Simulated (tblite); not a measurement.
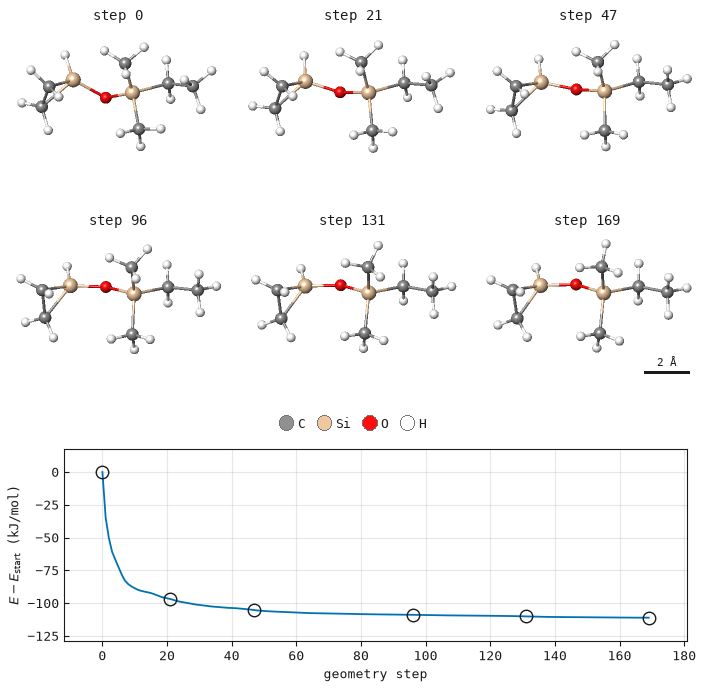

Frames of a relaxation of C6H16OSi2, marked on the history of the run. The picture is a ball-and-stick view, seen at a tilt.

Computed with GFN2-xTB geometry optimisation, gas phase (tblite). 

Q: Describe the path.

A: An H atom moves most after the best rigid fit: 1.23 Å. Largest moves by element: H 1.23 Å, O 0.89 Å, C 0.55 Å, Si 0.31 Å. Near-neighbour distances that change, for instance: O–Si 1.692 → 1.620 Å, C–Si 1.851 → 1.904 Å, C–C 1.509 → 1.555 Å, C–H 1.128 → 1.089 Å. Among the angles between lasting bonds that change: Si–O–Si 116.1° → 147.7°, O–Si–H 118.2° → 105.6°, C–Si–H 113.1° → 125.7°. Among other motions, torsion angles change about O–Si by about 75°, O–Si by about 60°, C–Si by about 55°. After 169 geometry steps the energy has fallen by 111.0 kJ/mol. From step 0 to 21: an H atom moves most (0.35 Å), energy −96.8 kJ/mol. From step 21 to 47: an H atom moves most (0.47 Å), energy −8.45 kJ/mol. From step 47 to 96: H atoms move most (0.43 Å), energy −3.60 kJ/mol. From step 96 to 131: an H atom moves most (0.44 Å), energy −1.19 kJ/mol. From step 131 to 169: an H atom moves most (0.34 Å), energy −0.98 kJ/mol.

| step | E − E(0), kJ/mol |
| --- | --- |
| 0 | 0.00 |
| 1 | -34.61 |
| 2 | -50.31 |
| 3 | -60.83 |
| 4 | -66.82 |
| 5 | -72.54 |
| 6 | -78.30 |
| 7 | -82.83 |
| 8 | -85.48 |
| 9 | -87.19 |
| 10 | -88.59 |
| 18 | -94.98 |
| 27 | -100.17 |
| 35 | -102.74 |
| 43 | -104.15 |
| 52 | -106.22 |
| 60 | -107.13 |
| 69 | -107.70 |
| 77 | -108.15 |
| 85 | -108.47 |
| 94 | -108.75 |
| 102 | -109.09 |
| 110 | -109.34 |
| 119 | -109.54 |
| 127 | -109.78 |
| 136 | -110.40 |
| 144 | -110.61 |
| 152 | -110.82 |
| 161 | -110.98 |
| 169 | -111.00 |
